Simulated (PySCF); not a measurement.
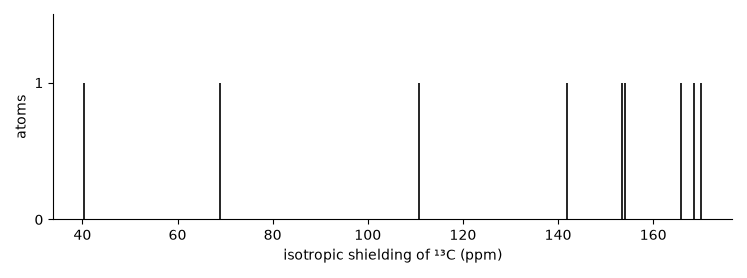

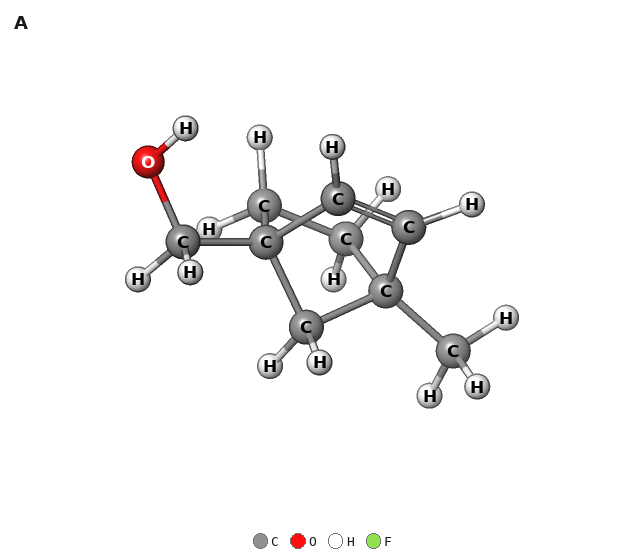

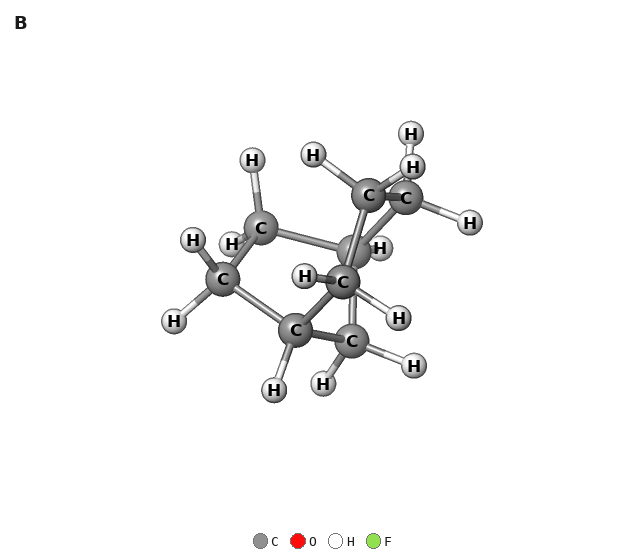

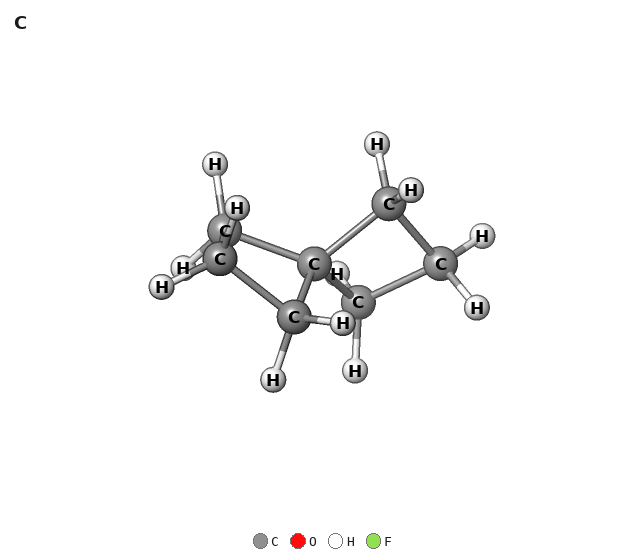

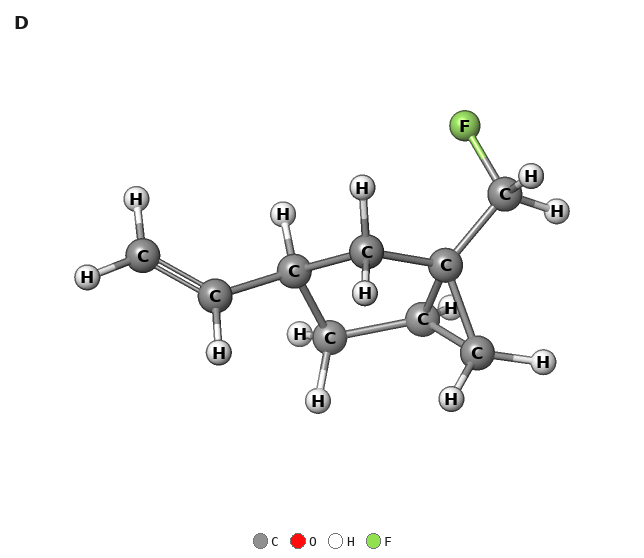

The sticks are computed shieldings of one of the molecules, for one fixed geometry (PBE0-D3(BJ)/def2-SVP) with near-equal lines merged to their mean. Low shielding means a high chemical shift. Method: GIAO HF/pcSseg-1 NMR shielding, non-relativistic, gas phase (PySCF 2.14.0).

Question: Match the spectrum to a structure.

Answer: D, `C=C[C@@H]1C[C@@H]2C[C@]2(CF)C1`. Its 9 C atoms give lines at 40.3, 69.0, 110.7, 141.8, 153.5, 154.2, 165.9, 168.5, 170.1 ppm.

Time and hardware: 4 timed runs behind this (HF/pcSseg-1 NMR shielding; inputs of 19 to 24 atoms) took 11 to 29 s of wall time each, on one thread (processor not recorded).
